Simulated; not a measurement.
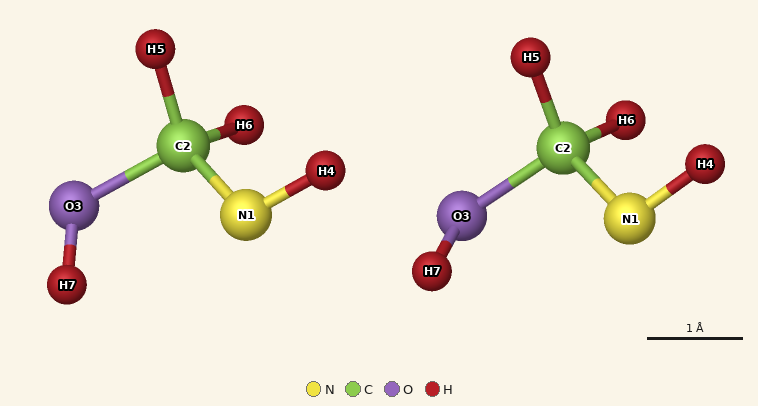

Two geometries of CH₄NO (multiplicity 2), drawn at one scale. One is the start of a relaxation, the other its converged end. Style: ball-and-stick. Shown at a tilt.

These are results of UKS PBE0/6-31G* in the program, not measurements. (collinear spin; force threshold 0.015 eV/Å; at most 40 steps)

Question: Which of the two is the end point?

Answer: The right one is the relaxed one. The run was meant to prepare an end point of a later path (torsion) calculation, from a guessed geometry; whether the relaxed structure still is that end point isn't judged here. Over 14 accepted moves (16 points after the start) the energy falls by 0.055 eV. The largest force component goes from 1.2 to 0.013 eV/Å. The line search rejected the trial steps at points 8, 15 of the run, counted from 0. The forces were under the threshold at step 4 (counted from 0), but the run went on from there. The atom that moves furthest after the best rigid fit is H7 (0.22 Å). By element the largest moves are H 0.22 Å, O 0.18 Å, N 0.06 Å, C 0.04 Å. Among the contacts that change: N1–C2 1.374 → 1.418 Å, N1–H4 1.014 → 1.028 Å, C2–H6 1.117 → 1.105 Å, C2–O3 1.390 → 1.395 Å. Bond angles that change, for instance: C2–N1–H4 112.4° → 107.3°, N1–C2–H5 112.5° → 108.2°, O3–C2–H5 107.6° → 111.3°. Among other motions, groups turn about C2–O3 by about 30°. Cost: 37 s on 1 thread of Arm Neoverse V1, on a shared host, peak memory 0.13 GiB.
